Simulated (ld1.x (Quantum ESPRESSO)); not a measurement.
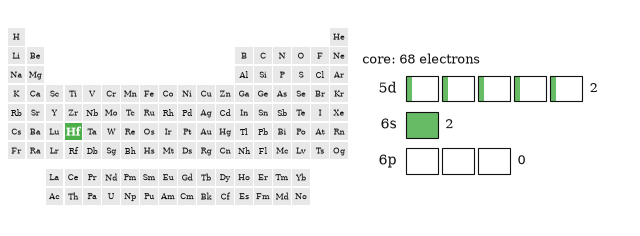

*Left, the place of hafnium in the periodic table; right, the valence shells of the reference configuration: a box for each of the 2l + 1 orbitals, shaded by the share of the shell that is filled, with the electron count at the right.*

Pseudopotential generation: Hf (part 1 of 2)

System: hafnium (Hf, Z = 72), core [Xe] 4f14, reference valence 5d2 6s2 6p0, valence charge 4.
Method: PAW potential, LDA (PZ), scalar-relativistic, made with ld1.x (Quantum ESPRESSO) 7.5.

### Input file
```
 &input
   title='Hf', zed=72., rel=1, dft='PZ', iswitch=3,
   config='[Xe] 4f14 5d2 5f-2 6s2 6p0',
   nld=4, rlderiv=4.90, eminld=-2.0, emaxld=5.0, deld=0.02
 /
 &inputp
   pseudotype=3, lpaw=.true., tm=.true., lloc=-2, rcloc=1.65,
   nlcc=.true., new_core_ps=.true., rcore=1.55,
   which_augfun='PSQ', rmatch_augfun_nc=.true.,
   file_pseudopw='Hf.UPF', file_wfcaegen='ae.wfc', file_wfcncgen='nc.wfc', file_beta='beta', file_chi='chi', file_wfcusgen='us.wfc'
 /
7
6S  1  0   2.00   0.00  2.40  3.15  0.0
6S  1  0   0.00   4.15  2.40  3.15  0.0
6P  2  1   0.00   0.00  3.45  4.50  0.0
6P  2  1   0.00   0.35  3.45  4.50  0.0
5D  3  2   2.00   0.00  1.60  1.80  0.0
5D  3  2   0.00   1.40  1.60  1.80  0.0
5F  4  3  -2.00  -0.10  3.40  4.20  0.0
 &test
   configts(1)='5d2 6s2 6p0'
 /
```

### Input of the test run
```
 &input
   title='Hf', zed=72., rel=1, dft='PZ', iswitch=2,
   config='[Xe] 4f14 5d2 5f-2 6s2 6p0'
 /
 &test
   file_pseudo='Hf.UPF', nconf=10,
   configts(1)='5d2 6s2 6p0',
   configts(2)='5d2 6s1 6p0',
   configts(3)='5d2 6s0 6p0',
   configts(4)='5d1 6s0 6p0',
   configts(5)='5d2 6s0 6p2',
   configts(6)='5d3 6s0 6p0',
   configts(7)='5d1 6s2 6p1',
   configts(8)='5d2.5 6s1.5 6p0',
   configts(9)='5d2 6s2 6p0', lsdts(9)=1,
   configts(10)='5d2 6s1 6p0', lsdts(10)=1
 /
```

Command:
```bash
ld1.x < Hf.in > Hf.out
```

### Log
```
     Program LD1 v.7.5

     !!!!!!!!!!!!!!!!!!! WARNING !!!!!!!!!!!!!!!!!!!!!!!
     Message from routine ld1_readin:
     US requires at least two energies per channel 5F
     !!!!!!!!!!!!!!!!!!!!!!!!!!!!!!!!!!!!!!!!!!!!!!!!!!!
     --------------------------- All-electron run ----------------------------

     Hf
     scalar relativistic calculation

     atomic number is 72.00
     dft =PZ   lsd =0 sic =0 latt =0  beta=0.20 tr2=1.0E-14
     Exchange-correlation= PZ
                           (   1   1   0   0   0   0   0)
     mesh =1271 r(mesh) =  99.31870 a.u. xmin = -7.00 dx = 0.01250
     1 Ry =  13.60569312 eV, c = 137.03599908

     n l     nl                  e(Ry)          e(Ha)          e(eV)
     1 0     1S 1( 2.00)     -4794.4780     -2397.2390    -65232.1967
     2 0     2S 1( 2.00)      -820.0308      -410.0154    -11157.0871
     2 1     2P 1( 6.00)      -720.3082      -360.1541     -9800.2927
     3 0     3S 1( 2.00)      -186.8054       -93.4027     -2541.6176
     3 1     3P 1( 6.00)      -157.0189       -78.5095     -2136.3510
     4 0     4S 1( 2.00)       -37.5853       -18.7926      -511.3736
     4 1     4P 1( 6.00)       -27.8086       -13.9043      -378.3558
     3 2     3D 1(10.00)      -121.7044       -60.8522     -1655.8734
     5 0     5S 1( 2.00)        -4.9368        -2.4684       -67.1680
     5 1     5P 1( 6.00)        -2.6246        -1.3123       -35.7094
     4 2     4D 1(10.00)       -15.1749        -7.5875      -206.4657
     4 3     4F 1(14.00)        -1.2519        -0.6259       -17.0323
     5 2     5D 1( 2.00)        -0.2111        -0.1056        -2.8727
     6 0     6S 1( 2.00)        -0.3872        -0.1936        -5.2686
     6 1     6P 1( 0.00)        -0.1080        -0.0540        -1.4690

     final scf error:  4.8E-16 reached in  24 iterations

     Etot =  -30138.409397 Ry,  -15069.204699 Ha, -410053.949474 eV

     Ekin =   33018.532914 Ry,   16509.266457 Ha,  449240.026205 eV
     Encl =  -74371.902231 Ry,  -37185.951116 Ha,-1011881.278731 eV
     Eh   =   11812.103472 Ry,    5906.051736 Ha,  160711.854978 eV
     Exc  =    -597.143553 Ry,    -298.571776 Ha,   -8124.551926 eV

     normalization and overlap integrals

     s(1S/1S) =  1.000000  <r> =   0.0190  <r2> =    0.0005  r(max) =   0.0120
     s(2S/2S) =  1.000000  <r> =   0.0804  <r2> =    0.0076  r(max) =   0.0679
     s(2P/2P) =  1.000000  <r> =   0.0717  <r2> =    0.0063  r(max) =   0.0556
     s(3S/3S) =  1.000000  <r> =   0.2088  <r2> =    0.0499  r(max) =   0.1917
     s(3P/3P) =  1.000000  <r> =   0.2087  <r2> =    0.0505  r(max) =   0.1893
     s(4S/4S) =  1.000000  <r> =   0.4685  <r2> =    0.2479  r(max) =   0.4375
     s(4P/4P) =  1.000000  <r> =   0.4979  <r2> =    0.2822  r(max) =   0.4599
     s(3D/3D) =  1.000000  <r> =   0.1890  <r2> =    0.0419  r(max) =   0.1550
     s(5S/5S) =  1.000000  <r> =   1.1343  <r2> =    1.4489  r(max) =   1.0109
     s(5P/5P) =  1.000000  <r> =   1.3431  <r2> =    2.0542  r(max) =   1.1599
     s(4D/4D) =  1.000000  <r> =   0.5354  <r2> =    0.3327  r(max) =   0.4716
     s(4F/4F) =  1.000000  <r> =   0.6772  <r2> =    0.5954  r(max) =   0.4542
     s(5D/5D) =  1.000000  <r> =   2.4926  <r2> =    7.7805  r(max) =   1.7089
     s(6S/6S) =  1.000000  <r> =   3.4238  <r2> =   13.3774  r(max) =   2.8888
     s(6P/6P) =  1.000000  <r> =   5.0253  <r2> =   29.3667  r(max) =   4.0484

     ------------------------ End of All-electron run ------------------------

     --------------------- Generating PAW atomic setup --------------------

      Generating local potential from pseudized AE potential:
      Matching radius rcloc =   1.6500
      Enforcing V''(0)=0 (lloc=-2)

      Local pseudo, rcloc= 1.646 Estimated cut-off energy=    11.78 Ry

      Computing core charge for nlcc:

       r > 1.57 : true rho core
      Core charge pseudized with two Bessel functions
      Integrated core pseudo-charge :  16.88
      Wfc-us  6S rcutus= 3.153  Estimated cut-off energy=     4.62 Ry
      Wfc-us  6S rcutus= 3.153  Estimated cut-off energy=     4.98 Ry
      Wfc-us  6P rcutus= 4.474  Estimated cut-off energy=     3.81 Ry
      Wfc-us  6P rcutus= 4.474  Estimated cut-off energy=     5.25 Ry
      Wfc-us  5D rcutus= 1.819  Estimated cut-off energy=    33.70 Ry
      Wfc-us  5D rcutus= 1.819  Estimated cut-off energy=    38.22 Ry
      Wfc-us  5F rcutus= 4.151  Estimated cut-off energy=     8.02 Ry

     Required augmentation: PSQ   radius:    4.500000
      Problem with multipole  7  3:  7  3 l3=  6     -0.0000121

     Q pseudized with Bessel functions
     Expected ecutrho=     180.6870 due to l1=  2   l2=  3

     Estimated PAW energy = -599.865362 Ryd

     The PAW screened D coefficients
     1.18670     3.62537     0.00000     0.00000     0.00000     0.00000
     0.00000
     3.62537    11.77166     0.00000     0.00000     0.00000     0.00000
     0.00000
     0.00000     0.00000     0.24583     0.26097     0.00000     0.00000
     0.00000
     0.00000     0.00000     0.26097     0.28306     0.00000     0.00000
     0.00000
     0.00000     0.00000     0.00000     0.00000    -0.06947    -0.08225
     0.00000
     0.00000     0.00000     0.00000     0.00000    -0.08225    -0.08414
     0.00000
     0.00000     0.00000     0.00000     0.00000     0.00000     0.00000
     0.00162

     The PAW descreened D coefficients (US)
     0.54756     0.31467     0.00000     0.00000     0.00000     0.00000
     0.00000
     0.31467    -6.04136     0.00000     0.00000     0.00000     0.00000
     0.00000
     0.00000     0.00000     0.13482     0.11692     0.00000     0.00000
     0.00000
     0.00000     0.00000     0.11692     0.09533     0.00000     0.00000
     0.00000
     0.00000     0.00000     0.00000     0.00000    -0.05701    -0.05012
     0.00000
     0.00000     0.00000     0.00000     0.00000    -0.05012    -0.03090
     0.00000
     0.00000     0.00000     0.00000     0.00000     0.00000     0.00000
     0.01727

     ------------------- End of pseudopotential generation -------------------

     --------------------------- All-electron run ----------------------------

     Hf
     scalar relativistic calculation

     atomic number is 72.00
     dft = SLA  PZ   NOGX NOGC   lsd =0 sic =0 latt =0  beta=0.20 tr2=1.0E-14
     Exchange-correlation=  SLA  PZ   NOGX NOGC
                           (   1   1   0   0   0   0   0)
     mesh =1271 r(mesh) =  99.31870 a.u. xmin = -7.00 dx = 0.01250
     1 Ry =  13.60569312 eV, c = 137.03599908

     n l     nl                  e(Ry)          e(Ha)          e(eV)
     1 0     1S 1( 2.00)     -4794.4780     -2397.2390    -65232.1967
     2 0     2S 1( 2.00)      -820.0308      -410.0154    -11157.0871
     2 1     2P 1( 6.00)      -720.3082      -360.1541     -9800.2927
     3 0     3S 1( 2.00)      -186.8054       -93.4027     -2541.6176
     3 1     3P 1( 6.00)      -157.0189       -78.5095     -2136.3510
     4 0     4S 1( 2.00)       -37.5853       -18.7926      -511.3736
     4 1     4P 1( 6.00)       -27.8086       -13.9043      -378.3558
     3 2     3D 1(10.00)      -121.7044       -60.8522     -1655.8734
     5 0     5S 1( 2.00)        -4.9368        -2.4684       -67.1680
     5 1     5P 1( 6.00)        -2.6246        -1.3123       -35.7094
     4 2     4D 1(10.00)       -15.1749        -7.5875      -206.4657
     4 3     4F 1(14.00)        -1.2519        -0.6259       -17.0323
     5 2     5D 1( 2.00)        -0.2111        -0.1056        -2.8727
     6 0     6S 1( 2.00)        -0.3872        -0.1936        -5.2686
     6 1     6P 1( 0.00)        -0.1080        -0.0540        -1.4690

     final scf error:  4.8E-16 reached in  24 iterations

     Etot =  -30138.409397 Ry,  -15069.204699 Ha, -410053.949474 eV

     Ekin =   33018.532914 Ry,   16509.266457 Ha,  449240.026205 eV
     Encl =  -74371.902231 Ry,  -37185.951116 Ha,-1011881.278731 eV
     Eh   =   11812.103472 Ry,    5906.051736 Ha,  160711.854978 eV
     Exc  =    -597.143553 Ry,    -298.571776 Ha,   -8124.551926 eV

     normalization and overlap integrals

     s(1S/1S) =  1.000000  <r> =   0.0190  <r2> =    0.0005  r(max) =   0.0120
     s(2S/2S) =  1.000000  <r> =   0.0804  <r2> =    0.0076  r(max) =   0.0679
     s(2P/2P) =  1.000000  <r> =   0.0717  <r2> =    0.0063  r(max) =   0.0556
     s(3S/3S) =  1.000000  <r> =   0.2088  <r2> =    0.0499  r(max) =   0.1917
     s(3P/3P) =  1.000000  <r> =   0.2087  <r2> =    0.0505  r(max) =   0.1893
     s(4S/4S) =  1.000000  <r> =   0.4685  <r2> =    0.2479  r(max) =   0.4375
     s(4P/4P) =  1.000000  <r> =   0.4979  <r2> =    0.2822  r(max) =   0.4599
     s(3D/3D) =  1.000000  <r> =   0.1890  <r2> =    0.0419  r(max) =   0.1550
     s(5S/5S) =  1.000000  <r> =   1.1343  <r2> =    1.4489  r(max) =   1.0109
     s(5P/5P) =  1.000000  <r> =   1.3431  <r2> =    2.0542  r(max) =   1.1599
     s(4D/4D) =  1.000000  <r> =   0.5354  <r2> =    0.3327  r(max) =   0.4716
     s(4F/4F) =  1.000000  <r> =   0.6772  <r2> =    0.5954  r(max) =   0.4542
     s(5D/5D) =  1.000000  <r> =   2.4926  <r2> =    7.7805  r(max) =   1.7089
     s(6S/6S) =  1.000000  <r> =   3.4238  <r2> =   13.3774  r(max) =   2.8888
     s(6P/6P) =  1.000000  <r> =   5.0253  <r2> =   29.3667  r(max) =   4.0484

     ------------------------ End of All-electron run ------------------------

     Computing logarithmic derivative in   4.91407
     Computing logarithmic derivative in   4.91407
     Computing the partial wave expansion
     R is outside the sphere for l=    0 j= 0.00
     R is outside the sphere for l=    0 j= 0.00
     R is outside the sphere for l=    1 j= 0.00
     R is outside the sphere for l=    1 j= 0.00
     R is outside the sphere for l=    2 j= 0.00
     R is outside the sphere for l=    2 j= 0.00
     R is outside the sphere for l=    3 j= 0.00

     ---------------------- Testing the pseudopotential ----------------------

     Hf
     scalar relativistic calculation

     atomic number is 72.00   valence charge is  4.00
     dft = SLA  PZ   NOGX NOGC   lsd =0 sic =0 latt =0  beta=0.20 tr2=1.0E-14
     mesh =1271 r(mesh) =  99.31870 xmin = -7.00 dx = 0.01250

     n l     nl             e AE (Ry)        e PS (Ry)    De AE-PS (Ry)
     3 2     5D   1( 2.00)       -0.21114       -0.21114       -0.00000
     1 0     6S   1( 2.00)       -0.38723       -0.38723        0.00000
     2 1     6P   1( 0.00)       -0.10797       -0.10797        0.00000

     eps = 4.4E-16  iter =  3

     Etot =  -30138.409397 Ry,  -15069.204699 Ha, -410053.949474 eV
     Etotps =  -599.865361 Ry,    -299.932680 Ha,   -8161.584012 eV

     Ekin =      18.965920 Ry,       9.482960 Ha,     258.044485 eV
     Encl =     -26.597417 Ry,     -13.298708 Ha,    -361.876290 eV
     Ehrt =       4.909687 Ry,       2.454844 Ha,      66.799697 eV
     Ecxc =    -597.143551 Ry,    -298.571775 Ha,   -8124.551904 eV
     (Ecc =     -27.655084 Ry,     -13.827542 Ha,    -376.266593 eV)

     ---------------------- End of pseudopotential test ----------------------
```

### Output of the test run (extracts)
```
     ---------------------- Testing the pseudopotential ----------------------

     Hf
     scalar relativistic calculation

     atomic number is 72.00   valence charge is  4.00
     dft =SLA  PZ   NOGX NOGC   lsd =0 sic =0 latt =0  beta=0.20 tr2=1.0E-14
     mesh =1271 r(mesh) =  99.31870 xmin = -7.00 dx = 0.01250

     n l     nl             e AE (Ry)        e PS (Ry)    De AE-PS (Ry)
     3 2     5D   1( 2.00)       -0.21114       -0.21114       -0.00000
     1 0     6S   1( 2.00)       -0.38723       -0.38723        0.00000
     2 1     6P   1( 0.00)       -0.10797       -0.10797        0.00000

     eps = 4.4E-16  iter =  3

     Etot =  -30138.409397 Ry,  -15069.204699 Ha, -410053.949474 eV
     Etotps =  -599.865361 Ry,    -299.932680 Ha,   -8161.584012 eV

     Ekin =      18.965920 Ry,       9.482960 Ha,     258.044485 eV
     Encl =     -26.597417 Ry,     -13.298708 Ha,    -361.876290 eV
     Ehrt =       4.909687 Ry,       2.454844 Ha,      66.799697 eV
     Ecxc =    -597.143551 Ry,    -298.571775 Ha,   -8124.551904 eV
     (Ecc =     -27.655084 Ry,     -13.827542 Ha,    -376.266593 eV)

     ---------------------- End of pseudopotential test ----------------------

     ---------------------- Testing the pseudopotential ----------------------

     Hf
     scalar relativistic calculation

     atomic number is 72.00   valence charge is  4.00
     dft =SLA  PZ   NOGX NOGC   lsd =0 sic =0 latt =0  beta=0.20 tr2=1.0E-14
     mesh =1271 r(mesh) =  99.31870 xmin = -7.00 dx = 0.01250

     n l     nl             e AE (Ry)        e PS (Ry)    De AE-PS (Ry)
     3 2     5D   1( 2.00)       -0.69706       -0.69820        0.00114
     1 0     6S   1( 1.00)       -0.82771       -0.82816        0.00045
     2 1     6P   1( 0.00)       -0.47939       -0.47954        0.00015

     eps = 5.1E-15  iter =  6

     Etot =  -30137.806834 Ry,  -15068.903417 Ha, -410045.751188 eV
     Etotps =  -599.262461 Ry,    -299.631230 Ha,   -8153.381143 eV
     dEtot_ae =       0.602563 Ry
     dEtot_ps =       0.602900 Ry,   Delta E=      -0.000337 Ry

     Ekin =      18.103329 Ry,       9.051665 Ha,     246.308342 eV
     Encl =     -23.761179 Ry,     -11.880589 Ha,    -323.287305 eV
     Ehrt =       3.176463 Ry,       1.588232 Ha,      43.217982 eV
     Ecxc =    -596.781075 Ry,    -298.390537 Ha,   -8119.620162 eV
     (Ecc =     -27.655084 Ry,     -13.827542 Ha,    -376.266593 eV)

     ---------------------- End of pseudopotential test ----------------------

     ---------------------- Testing the pseudopotential ----------------------

     Hf
     scalar relativistic calculation

     atomic number is 72.00   valence charge is  4.00
     dft =SLA  PZ   NOGX NOGC   lsd =0 sic =0 latt =0  beta=0.20 tr2=1.0E-14
     mesh =1271 r(mesh) =  99.31870 xmin = -7.00 dx = 0.01250

     n l     nl             e AE (Ry)        e PS (Ry)    De AE-PS (Ry)
     3 2     5D   1( 2.00)       -1.25073       -1.25771        0.00698  !
     1 0     6S   1( 0.00)       -1.30828       -1.31169        0.00341
     2 1     6P   1( 0.00)       -0.89133       -0.89806        0.00673  !

     eps = 4.0E-15  iter =  5

     Etot =  -30136.740928 Ry,  -15068.370464 Ha, -410031.248794 eV
     Etotps =  -598.194645 Ry,    -299.097323 Ha,   -8138.852770 eV
     dEtot_ae =       1.668469 Ry
     dEtot_ps =       1.670715 Ry,   Delta E=      -0.002246 Ry

     Ekin =      16.098297 Ry,       8.049148 Ha,     219.028486 eV
     Encl =     -19.671512 Ry,      -9.835756 Ha,    -267.644552 eV
     Ehrt =       1.725920 Ry,       0.862960 Ha,      23.482333 eV
     Ecxc =    -596.347350 Ry,    -298.173675 Ha,   -8113.719036 eV
     (Ecc =     -27.655084 Ry,     -13.827542 Ha,    -376.266593 eV)

     ---------------------- End of pseudopotential test ----------------------

     ---------------------- Testing the pseudopotential ----------------------

     Hf
     scalar relativistic calculation

     atomic number is 72.00   valence charge is  4.00
     dft =SLA  PZ   NOGX NOGC   lsd =0 sic =0 latt =0  beta=0.20 tr2=1.0E-14
     mesh =1271 r(mesh) =  99.31870 xmin = -7.00 dx = 0.01250

     n l     nl             e AE (Ry)        e PS (Ry)    De AE-PS (Ry)
     3 2     5D   1( 1.00)       -2.01572       -2.05984        0.04412  !
     1 0     6S   1( 0.00)       -1.91984       -1.94321        0.02337  !
     2 1     6P   1( 0.00)       -1.41460       -1.41460        0.00000

     eps = 1.4E-15  iter =  5

     Etot =  -30135.116480 Ry,  -15067.558240 Ha, -410009.147058 eV
     Etotps =  -596.546938 Ry,    -298.273469 Ha,   -8116.434578 eV
     dEtot_ae =       3.292917 Ry
     dEtot_ps =       3.318422 Ry,   Delta E=      -0.025505 Ry

     Ekin =       9.819403 Ry,       4.909702 Ha,     133.599785 eV
     Encl =     -11.510029 Ry,      -5.755015 Ha,    -156.601926 eV
     Ehrt =       0.474261 Ry,       0.237130 Ha,       6.452645 eV
     Ecxc =    -595.330573 Ry,    -297.665286 Ha,   -8099.885082 eV
     (Ecc =     -27.655084 Ry,     -13.827542 Ha,    -376.266593 eV)

     ---------------------- End of pseudopotential test ----------------------

     ---------------------- Testing the pseudopotential ----------------------

     Hf
     scalar relativistic calculation

     atomic number is 72.00   valence charge is  4.00
     dft =SLA  PZ   NOGX NOGC   lsd =0 sic =0 latt =0  beta=0.20 tr2=1.0E-14
     mesh =1271 r(mesh) =  99.31870 xmin = -7.00 dx = 0.01250

     n l     nl             e AE (Ry)        e PS (Ry)    De AE-PS (Ry)
     3 2     5D   1( 2.00)       -0.38134       -0.37951       -0.00182
     1 0     6S   1( 0.00)       -0.51402       -0.51362       -0.00040
     2 1     6P   1( 2.00)       -0.19912       -0.19938        0.00025

     eps = 2.5E-15  iter = 11

     Etot =  -30137.815903 Ry,  -15068.907951 Ha, -410045.874569 eV
     Etotps =  -599.271844 Ry,    -299.635922 Ha,   -8153.508801 eV
     dEtot_ae =       0.593495 Ry
     dEtot_ps =       0.593517 Ry,   Delta E=      -0.000022 Ry

     Ekin =      18.307017 Ry,       9.153509 Ha,     249.079660 eV
     Encl =     -24.933418 Ry,     -12.466709 Ha,    -339.236435 eV
     Ehrt =       4.314238 Ry,       2.157119 Ha,      58.698193 eV
     Ecxc =    -596.959680 Ry,    -298.479840 Ha,   -8122.050219 eV
     (Ecc =     -27.655084 Ry,     -13.827542 Ha,    -376.266593 eV)

     ---------------------- End of pseudopotential test ----------------------

     ---------------------- Testing the pseudopotential ----------------------

     Hf
     scalar relativistic calculation

     atomic number is 72.00   valence charge is  4.00
     dft =SLA  PZ   NOGX NOGC   lsd =0 sic =0 latt =0  beta=0.20 tr2=1.0E-14
     mesh =1271 r(mesh) =  99.31870 xmin = -7.00 dx = 0.01250

     n l     nl             e AE (Ry)        e PS (Ry)    De AE-PS (Ry)
     3 2     5D   1( 3.00)       -0.60564       -0.60224       -0.00340
     1 0     6S   1( 0.00)       -0.77280       -0.77282        0.00002
     2 1     6P   1( 0.00)       -0.44399       -0.46763        0.02364  !

     eps = 1.9E-16  iter =  7

     Etot =  -30137.657381 Ry,  -15068.828691 Ha, -410043.717775 eV
     Etotps =  -599.111150 Ry,    -299.555575 Ha,   -8151.322447 eV
     dEtot_ae =       0.752016 Ry
     dEtot_ps =       0.754211 Ry,   Delta E=      -0.002195 Ry

     Ekin =      19.246249 Ry,       9.623125 Ha,     261.858564 eV
     Encl =     -24.735075 Ry,     -12.367537 Ha,    -336.537836 eV
     Ehrt =       3.434645 Ry,       1.717323 Ha,      46.730727 eV
     Ecxc =    -597.056969 Ry,    -298.528485 Ha,   -8123.373902 eV
     (Ecc =     -27.655084 Ry,     -13.827542 Ha,    -376.266593 eV)

     ---------------------- End of pseudopotential test ----------------------
```

(Continued in part 2.) Outcome of the run: generated, but the overlap operator is not positive, so unusable.

Timing: the run behind this needed 3.2 s on one thread (processor not recorded).
